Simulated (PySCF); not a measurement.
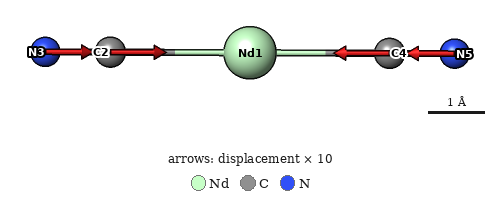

This is a relaxation of NdC$_{2}$N$_{2}$ (charge +1). The starting structure is drawn; red arrows show the displacements, magnified 10 times. The two geometries are superimposed by the best rigid fit.

The picture is a ball-and-stick view, seen face on.

The calculation used RKS TPSS, Nd lcecp-1-SVP with ECP49, C def2-SVP, N def2-SVP; non-relativistic Hamiltonian with scalar-relativistic core potentials; density fitting (PySCF 2.14.0). Set-up: symmetry kept (D∞h).

Describe the change and its energy.

The largest moves after the best rigid fit, 0.10 Å, are those of C2 and C4. By element the largest moves are C 0.10 Å, N 0.09 Å. Nd stays in place. Some distances before and after: Nd1–C2 2.510 → 2.407 Å, C2–N3 1.170 → 1.183 Å. Over 4 geometry steps the energy falls by 3.27 kcal/mol. Largest force component: 2.5 eV/Å at the start, 0.00019 eV/Å at the end. Cost: 17 s on 2 threads of Arm Neoverse V1 (shared host), peak memory 0.64 GiB.
